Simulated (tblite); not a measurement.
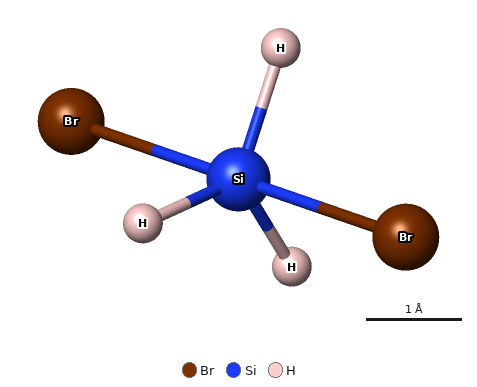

The structure (ball-and-stick view, seen at a tilt).

## Frequency calculation, with input and output: SiH₃Br₂ (charge −1)

SiH₃Br₂, charge −1, SMILES Br[SiH3-]Br, computed with GFN2-xTB harmonic vibrations, gas phase (tblite 0.8.0).

Input:
```
{"job": {"kind": "ir", "xc": "GFN2-xTB", "basis": "xTB"}, "charge": -1, "multiplicity": 1}
Br    -2.323743     0.628898     0.454729
Si     0.057088     0.168620     0.139154
Br     2.439498    -0.292285    -0.176796
H     -0.011639    -0.879811     1.142230
H     -0.189452    -0.144015    -1.257862
H      0.374097     1.530355     0.532634
```

The first line tells a small driver script what to run in tblite; the rest is the geometry in Å.

Run as:
```bash
OMP_NUM_THREADS=1 python <driver script> task.json out
```

Log:
```
mode    cm-1     km/mol
  1     138.1     19.42
  2     138.3     19.24
  3     148.9      0.00
  4     248.7     63.14
  5     665.1    183.79
  6     665.6    184.43
  7     940.8      0.02
  8     941.2      0.03
  9     973.3   1543.97
 10    2325.7    303.91
 11    2326.2    269.08
 12    2328.8     31.61
ZPE 70.822  H(298)-E 88.221  G(298)-E -6.716 kJ/mol  S 318.42 J/(mol K)
```

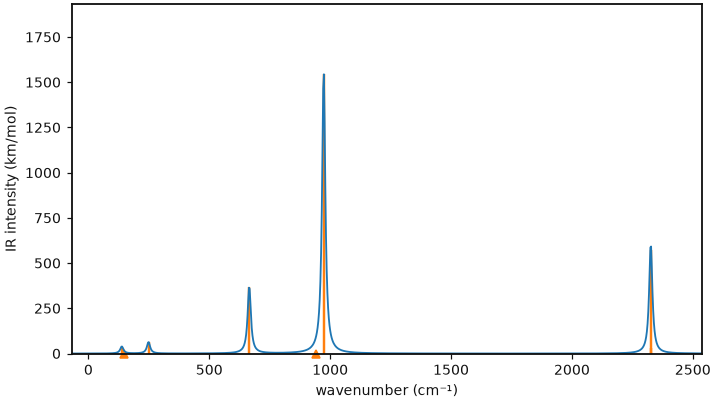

Harmonic infrared spectrum, unscaled: sticks (degenerate modes added up, dark ones marked on the axis) with a Lorentzian envelope of 16 cm⁻¹ full width, scaled to the tallest stick. 12 modes from 138 to 2329 cm⁻¹, none imaginary. The strongest line is at 973 cm⁻¹ (1544 km/mol). All modes, in cm⁻¹ (km/mol): 138 (19.4), 138 (19.2), 149 (0.0), 249 (63), 665 (184), 666 (184), 941 (0.0), 941 (0.0), 973 (1544), 2326 (304), 2326 (269), 2329 (32).

Results in brief:

```json
{"quantity": "outcome", "value": "converged"}
{"quantity": "total energy", "value": "−320.4663 eV"}
{"quantity": "zero-point energy", "value": "16.9270 kcal/mol"}
{"quantity": "hardware", "value": "1 CPU thread, shared host"}
{"quantity": "peak memory", "value": "0.36 GiB"}
```

Run time: the GFN2-xTB harmonic vibrations run behind this (6 atoms in its input) took 0.12 s of wall time on one thread of Arm Neoverse V2. The machine was shared with other jobs.
